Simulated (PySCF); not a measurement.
# CH$_{5}$P$_{2}$ (charge −1): saddle-point search (part 1 of 2)

System: CH$_{5}$P$_{2}$, charge −1.
Method: HF/6-31+G**, RHF (PySCF 2.14.0).

Figures and captions count atoms from 1; the log counts them from 0 in places.

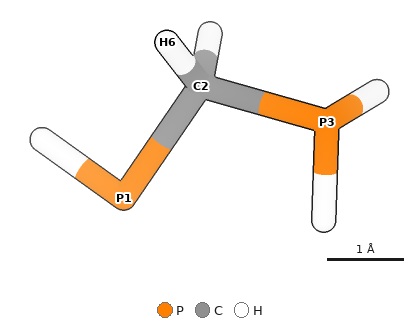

*The input geometry (stick view, seen on its broad side; atoms are numbered from 1 in the order of the input).*

Bond lengths as drawn: C–H 1.10 Å, C–P 1.83 to 1.86 Å and H–P 1.37 to 1.39 Å.

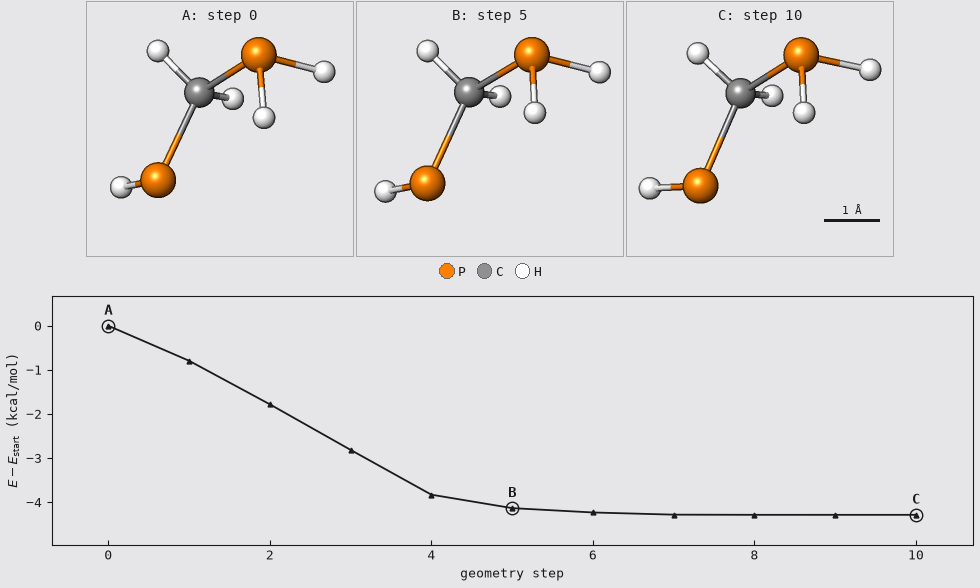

*Frames of the saddle-point search (ball-and-stick view, seen at a tilt) above the curves, on which the letters mark them (steps are counted from 0).*

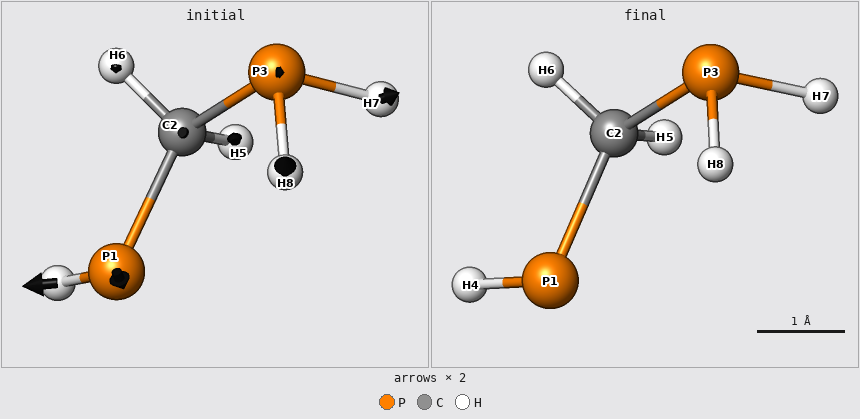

*Before (left) and after (right) the saddle-point search, at one scale (ball-and-stick view, seen at a tilt). The black arrows give the displacements, magnified 2 times.*

After 10 geometry steps the energy has fallen by 4.28 kcal/mol. Largest force component: 1.1 eV/Å at the start, 0.00019 eV/Å at the end. The atom that moves furthest after the best rigid fit is H4 (0.21 Å). By element the largest moves are H 0.21 Å, P 0.15 Å, C 0.05 Å. Distances before and after: P1–H4 1.366 → 1.425 Å, P1–C2 1.862 → 1.916 Å, C2–P3 1.826 → 1.862 Å, P3–H7 1.390 → 1.411 Å. Among the angles that change: C2–P3–H8 96.7° → 101.5°, H7–P3–H8 90.1° → 94.7°, C2–P3–H7 96.6° → 100.7°. (Atoms are counted from 1 in the order of the input.)

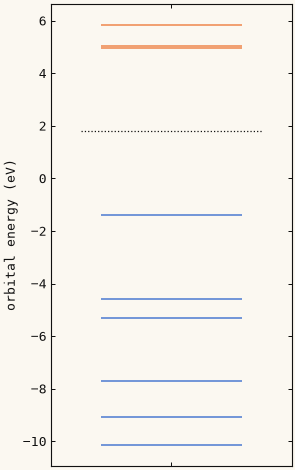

*Orbital energies near the frontier; the dotted line parts filled from empty levels, and levels within 0.02 eV of each other stand side by side.*

Highest filled −1.38 eV, lowest empty 4.95 eV, 6.33 eV apart.

The input that produced these results follows, with the program's output.

**The input (run.py)**
```python
# [PH-]CP
from pyscf import gto
from pyscf.geomopt.geometric_solver import kernel as optimise

mol = gto.Mole()
mol.atom = 'geometry.xyz'
mol.max_memory = 1860
mol.charge = -1
mol.verbose = 3
mol.basis = '6-31+g**'
mol.build()

mf = mol.RHF()
converged, mol_eq = optimise(mf, maxsteps=60, transition=True, hessian=True)
print('converged:', converged)
print(mol_eq.tostring())

mf.reset(mol_eq)
mol = mol_eq
mf.kernel()
etot = mf.e_tot
print('Final energy', etot)
```

**File geometry.xyz**
```
8
CH5P2
P     -1.664552     0.534560     0.583318
C      0.117660     0.557210     0.044410
P      1.084890    -0.746450     0.880600
H     -1.972141     1.589062    -0.228532
H      0.225662     0.385106    -1.035936
H      0.608707     1.512328     0.279331
H      1.184770    -1.598440    -0.213230
H     -0.000650    -1.475430     1.352510
```

Command:
```bash
OMP_NUM_THREADS=1 python run.py
```

**Output**
```
converged SCF energy = -722.179551698945

#|     Arguments passed to driver run_optimizer():      |#
customengine              <pyscf.geomopt.geometric_solver.PySCFEngine object>
maxiter                   60
transition                True
----------------------------------------------------------
 Transition state optimization requested.
Custom engine selected.
Requested bond order-based connectivity but it is not available in the current engine
Bonds will be generated from interatomic distances less than 1.20 times sum of covalent radii
24 internal coordinates being used (instead of 24 Cartesians)
Internal coordinate system (atoms numbered from 1):
Distance 1-2
Distance 1-4
Distance 2-3
Distance 2-5
Distance 2-6
Distance 3-7
Distance 3-8
Angle 2-1-4
Angle 1-2-3
Angle 1-2-5
Angle 1-2-6
Angle 3-2-5
Angle 3-2-6
Angle 5-2-6
Angle 2-3-7
Angle 2-3-8
Angle 7-3-8
Dihedral 4-1-2-3
Dihedral 4-1-2-5
Dihedral 4-1-2-6
Dihedral 1-2-3-7
Dihedral 1-2-3-8
Dihedral 5-2-3-7
Dihedral 5-2-3-8
Dihedral 6-2-3-7
Dihedral 6-2-3-8
Translation-X 1-8
Translation-Y 1-8
Translation-Z 1-8
Rotation-A 1-8
Rotation-B 1-8
Rotation-C 1-8
<class 'geometric.internal.Distance'> : 7
<class 'geometric.internal.Angle'> : 10
<class 'geometric.internal.Dihedral'> : 9
<class 'geometric.internal.TranslationX'> : 1
<class 'geometric.internal.TranslationY'> : 1
<class 'geometric.internal.TranslationZ'> : 1
<class 'geometric.internal.RotationA'> : 1
<class 'geometric.internal.RotationB'> : 1
<class 'geometric.internal.RotationC'> : 1
> ===== Optimization Info: ====
> Job type: Transition state optimization
> Maximum number of optimization cycles: 60
> Initial / maximum trust radius (Angstrom): 0.010 / 0.030
> Convergence Criteria:
> Will converge when all 5 criteria are reached:
>  |Delta-E| < 1.00e-06
>  RMS-Grad  < 3.00e-04
>  Max-Grad  < 4.50e-04
>  RMS-Disp  < 1.20e-03
>  Max-Disp  < 1.80e-03
> === End Optimization Info ===

Geometry optimization cycle 1
Cartesian coordinates (Angstrom)
 Atom        New coordinates             dX        dY        dZ
   P  -1.664552   0.534560   0.583318    0.000000  0.000000  0.000000
   C   0.117660   0.557210   0.044410    0.000000  0.000000  0.000000
   P   1.084890  -0.746450   0.880600    0.000000  0.000000  0.000000
   H  -1.972141   1.589062  -0.228532    0.000000  0.000000  0.000000
   H   0.225662   0.385106  -1.035936    0.000000  0.000000  0.000000
   H   0.608707   1.512328   0.279331    0.000000  0.000000  0.000000
   H   1.184770  -1.598440  -0.213230    0.000000  0.000000  0.000000
   H  -0.000650  -1.475430   1.352510    0.000000  0.000000  0.000000

WARN: Mole.unit (angstrom) is changed to Bohr

converged SCF energy = -722.179551698963
--------------- RHF_Scanner gradients ---------------
         x                y                z
0 P     0.0087346848     0.0153239685    -0.0155572727
1 C    -0.0174758039    -0.0146903064     0.0132194124
2 P    -0.0019710865     0.0070745343    -0.0042491325
3 H     0.0127907132    -0.0223500787     0.0138799002
4 H     0.0006845485    -0.0044396413    -0.0079514282
5 H     0.0047445577     0.0054884441     0.0040766683
6 H    -0.0094367626     0.0080627312     0.0073726494
7 H     0.0019291488     0.0055303483    -0.0107907969
----------------------------------------------
cycle 1: E = -722.179551699  dE = -722.18  norm(grad) = 0.0518527
>> Using Hessian data provided via params...
>> Initial Cartesian Hessian Eigenvalues
Hessian Eigenvalues:  -1.226e-02 -6.413e-03 -3.638e-03 -1.892e-03 -1.516e-03 -3.228e-09  1.840e-09
 2.947e-09  9.417e-03  3.441e-02  3.727e-02  6.192e-02    .....    5.847e-01  6.997e-01  7.963e-01

== Summary of harmonic free energy analysis ==
Note: Rotational symmetry is set to 1 regardless of true symmetry
2 Imaginary Frequencies (cm^-1): 452.999i 336.767i
Note: Free energy does not include contribution from imaginary mode(s)

Free energy contributions calculated at @ 300.00 K:
Zero-point vibrational energy:                                   35.5275 kcal/mol
H   (Trans + Rot + Vib = Tot):   1.4904 +   0.8942 +   0.6424 =   3.0270 kcal/mol
S   (Trans + Rot + Vib = Tot):  39.0722 +  24.8015 +   3.2960 =  67.1697 cal/mol/K
TS  (Trans + Rot + Vib = Tot):  11.7217 +   7.4404 +   0.9888 =  20.1509 kcal/mol

Ground State Electronic Energy    : E0                        =  -722.17955170 au (   -453174.5107 kcal/mol)
Free Energy Correction (Harmonic) : ZPVE + [H-TS]_T,R,V       =     0.02932816 au (        18.4037 kcal/mol)
Gibbs Free Energy (Harmonic)      : E0 + ZPVE + [H-TS]_T,R,V  =  -722.15022354 au (   -453156.1070 kcal/mol)

Step    0 : Gradient = 1.833e-02/2.925e-02 (rms/max) Energy = -722.1795516990
Hessian Eigenvalues:  -3.184e-03 -1.609e-07 -5.903e-08  1.075e-09  2.130e-08  7.004e-08  1.728e-07
 6.136e-03  5.669e-02  6.247e-02  7.714e-02  9.167e-02    .....    3.175e-01  3.293e-01  3.379e-01

Geometry optimization cycle 2
Cartesian coordinates (Angstrom)
 Atom        New coordinates             dX        dY        dZ
   P  -1.669818   0.538251   0.578697   -0.005266  0.003691 -0.004621
   C   0.118477   0.559464   0.043791    0.000817  0.002254 -0.000619
   P   1.088689  -0.750682   0.877267    0.003799 -0.004232 -0.003333
   H  -1.984599   1.598533  -0.233315   -0.012458  0.009471 -0.004783
   H   0.227806   0.392328  -1.035370    0.002144  0.007222  0.000566
   H   0.608557   1.512304   0.282074   -0.000150 -0.000024  0.002743
   H   1.186040  -1.609768  -0.214317    0.001270 -0.011328 -0.001087
   H   0.009194  -1.482484   1.363644    0.009844 -0.007054  0.011134
converged SCF energy = -722.180815734525
--------------- RHF_Scanner gradients ---------------
         x                y                z
0 P     0.0080502727     0.0137083306    -0.0137958287
1 C    -0.0159730541    -0.0127134740     0.0116042592
2 P    -0.0008687778     0.0064179680    -0.0032862856
3 H     0.0112216613    -0.0197626706     0.0121195192
4 H     0.0005626045    -0.0039247130    -0.0068624271
5 H     0.0041194786     0.0048204207     0.0035774149
6 H    -0.0087334286     0.0069145358     0.0066933542
7 H     0.0016212434     0.0045396026    -0.0100500062
----------------------------------------------
cycle 2: E = -722.180815735  dE = -0.00126404  norm(grad) = 0.0460384
Step    1 : Displace = 1.029e-02/1.645e-02 (rms/max) Trust = 1.000e-02 (=) Grad = 1.628e-02/2.576e-02 (rms/max) E (change) = -722.1808157345 (-1.264e-03) Quality = 1.000
Hessian Eigenvalues:  -2.612e-03 -1.736e-07 -8.288e-08  2.137e-10  2.114e-08  4.750e-08  1.721e-07
 6.138e-03  5.668e-02  6.247e-02  7.717e-02  9.167e-02    .....    3.160e-01  3.286e-01  3.379e-01

Geometry optimization cycle 3
Cartesian coordinates (Angstrom)
 Atom        New coordinates             dX        dY        dZ
   P  -1.677634   0.543556   0.572091   -0.007816  0.005305 -0.006606
   C   0.119676   0.562606   0.042772    0.001199  0.003142 -0.001020
   P   1.093783  -0.756858   0.872379    0.005094 -0.006177 -0.004888
   H  -2.002607   1.612447  -0.239984   -0.018008  0.013914 -0.006669
   H   0.230933   0.402777  -1.034732    0.003127  0.010448  0.000638
   H   0.608537   1.512019   0.286021   -0.000020 -0.000285  0.003948
   H   1.188307  -1.626068  -0.215986    0.002267 -0.016300 -0.001669
   H   0.023352  -1.492531   1.379911    0.014158 -0.010047  0.016267
converged SCF energy = -722.18238786479
--------------- RHF_Scanner gradients ---------------
         x                y                z
0 P     0.0070272511     0.0114064663    -0.0112994724
1 C    -0.0136782129    -0.0099330453     0.0093524173
2 P     0.0005502864     0.0055734629    -0.0020150461
3 H     0.0089908903    -0.0161285601     0.0096633040
4 H     0.0003958168    -0.0031899683    -0.0053115159
5 H     0.0032333327     0.0038356340     0.0028424743
6 H    -0.0077002928     0.0052769967     0.0056811711
7 H     0.0011809284     0.0031590138    -0.0089133322
----------------------------------------------
cycle 3: E = -722.182387865  dE = -0.00157213  norm(grad) = 0.0378444
Step    2 : Displace = 1.488e-02/2.381e-02 (rms/max) Trust = 1.414e-02 (+) Grad = 1.338e-02/2.084e-02 (rms/max) E (change) = -722.1823878648 (-1.572e-03) Quality = 0.998
Hessian Eigenvalues:  -1.324e-03 -1.705e-07 -7.730e-08  3.877e-10  2.121e-08  5.129e-08  1.723e-07
 6.144e-03  5.668e-02  6.248e-02  7.724e-02  9.168e-02    .....    3.125e-01  3.276e-01  3.378e-01

Geometry optimization cycle 4
Cartesian coordinates (Angstrom)
 Atom        New coordinates             dX        dY        dZ
   P  -1.688664   0.550197   0.563159   -0.011031  0.006641 -0.008932
   C   0.121284   0.566548   0.041149    0.001608  0.003942 -0.001622
   P   1.099803  -0.765189   0.865597    0.006020 -0.008331 -0.006782
   H  -2.026661   1.631119  -0.248753   -0.024054  0.018672 -0.008769
   H   0.235312   0.417007  -1.034363    0.004379  0.014231  0.000369
   H   0.608802   1.511155   0.291591    0.000265 -0.000863  0.005570
   H   1.192171  -1.647629  -0.218503    0.003864 -0.021561 -0.002517
   H   0.042301  -1.505261   1.402596    0.018949 -0.012731  0.022685
converged SCF energy = -722.184033323891
--------------- RHF_Scanner gradients ---------------
         x                y                z
0 P     0.0055546275     0.0083653370    -0.0080211589
1 C    -0.0103939270    -0.0064040166     0.0065205165
2 P     0.0020502756     0.0045903629    -0.0005606434
3 H     0.0061010792    -0.0114525740     0.0065316792
4 H     0.0001964797    -0.0022318031    -0.0033553963
5 H     0.0021219047     0.0025267325     0.0018590358
6 H    -0.0062499826     0.0031659202     0.0042696221
7 H     0.0006195429     0.0014400411    -0.0072436550
----------------------------------------------
cycle 4: E = -722.184033324  dE = -0.00164546  norm(grad) = 0.0273173
Step    3 : Displace = 1.999e-02/3.217e-02 (rms/max) Trust = 2.000e-02 (+) Grad = 9.658e-03/1.453e-02 (rms/max) E (change) = -722.1840333239 (-1.645e-03) Quality = 0.995
Hessian Eigenvalues:  -1.707e-07 -7.769e-08  3.771e-10  2.120e-08  5.103e-08  1.723e-07  2.507e-04
 6.157e-03  5.667e-02  6.248e-02  7.736e-02  9.168e-02    .....    3.091e-01  3.269e-01  3.379e-01

Geometry optimization cycle 5
Cartesian coordinates (Angstrom)
 Atom        New coordinates             dX        dY        dZ
   P  -1.724507   0.529519   0.593652   -0.035843 -0.020678  0.030493
   C   0.096891   0.576003   0.050713   -0.024393  0.009455  0.009564
   P   1.122600  -0.726900   0.888138    0.022798  0.038289  0.022541
   H  -2.116745   1.611847  -0.224159   -0.090084 -0.019272  0.024594
   H   0.202610   0.422046  -1.020922   -0.032702  0.005039  0.013442
   H   0.562105   1.530806   0.285518   -0.046698  0.019651 -0.006073
   H   1.261804  -1.635717  -0.178517    0.069633  0.011913  0.039986
   H   0.110692  -1.498777   1.478640    0.068392  0.006484  0.076044
converged SCF energy = -722.185650548237
--------------- RHF_Scanner gradients ---------------
         x                y                z
0 P     0.0027003308     0.0038627699    -0.0032163405
1 C    -0.0046291038    -0.0018780382     0.0027860700
2 P     0.0025346766     0.0031270833     0.0005644102
3 H     0.0022682268    -0.0048482488     0.0022131755
4 H     0.0000399761    -0.0007689511    -0.0008461149
5 H     0.0006806616     0.0006617482     0.0005154924
6 H    -0.0035308420     0.0003294025     0.0018593844
7 H    -0.0000639260    -0.0004857659    -0.0038760770
----------------------------------------------
cycle 5: E = -722.185650548  dE = -0.00161722  norm(grad) = 0.0122114
Step    4 : Displace = 2.918e-02/5.066e-02 (rms/max) Trust = 2.828e-02 (+) Grad = 4.317e-03/5.792e-03 (rms/max) E (change) = -722.1856505482 (-1.617e-03) Quality = 0.979
Hessian Eigenvalues:  -1.053e-04 -7.689e-08  3.780e-10  2.148e-08  5.103e-08  1.725e-07  2.291e-03
 6.203e-03  5.665e-02  6.248e-02  7.752e-02  9.169e-02    .....    3.073e-01  3.266e-01  3.379e-01

Geometry optimization cycle 6
Cartesian coordinates (Angstrom)
 Atom        New coordinates             dX        dY        dZ
   P  -1.732452   0.531734   0.553771   -0.007944  0.002215 -0.039881
   C   0.108981   0.574437   0.040259    0.012090 -0.001566 -0.010454
   P   1.118733  -0.759049   0.858612   -0.003868 -0.032149 -0.029526
   H  -2.111057   1.649791  -0.240589    0.005689  0.037944 -0.016430
   H   0.230252   0.452429  -1.032902    0.027642  0.030383 -0.011980
   H   0.577335   1.517000   0.308887    0.015230 -0.013806  0.023369
   H   1.232081  -1.676984  -0.206561   -0.029723 -0.041268 -0.028044
   H   0.118589  -1.500479   1.509109    0.007896 -0.001701  0.030469
converged SCF energy = -722.186135858623
```

Cost: the PySCF run behind this (8 atoms in its input) took 2.8 min of wall time on one thread of AMD EPYC 7R43 (Zen 3). The host was shared, so the time is rough.
